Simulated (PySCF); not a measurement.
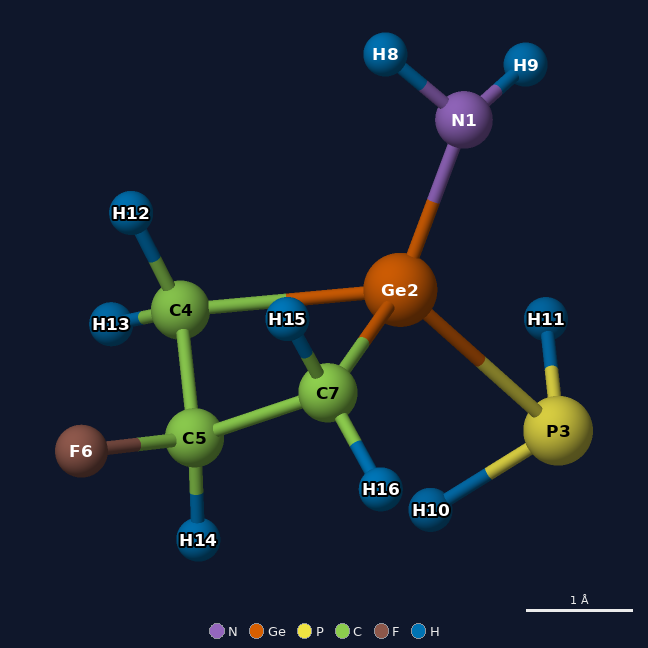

The view is orthographic, and the bar gives the scale. Geometry: a frame of a GFN2-xTB molecular-dynamics simulation, not a minimum.

Reconstruct the coordinates (Å) as seen: x to the right, y up, z towards the viewer, origin at the mean of the atomic positions.

```xyz
16
C3H9FGeNP
N    1.32   1.99   0.07
Ge   0.71   0.37  -0.20
P    2.21  -0.97  -1.54
C   -1.37   0.18  -0.36
C   -1.24  -1.03   0.55
F   -2.32  -1.16   1.43
C    0.03  -0.61   1.46
H    0.57   2.61   0.46
H    1.90   2.51  -0.58
H    1.00  -1.72  -1.95
H    2.10   0.10  -2.41
H   -1.84   1.10   0.15
H   -2.03   0.05  -1.18
H   -1.21  -2.00   0.11
H   -0.36   0.10   2.16
H    0.53  -1.52   1.83
```

The PBE0/pcSseg-1 NMR shielding run behind this (16 atoms in its input) took 74 s on one thread (processor not recorded).
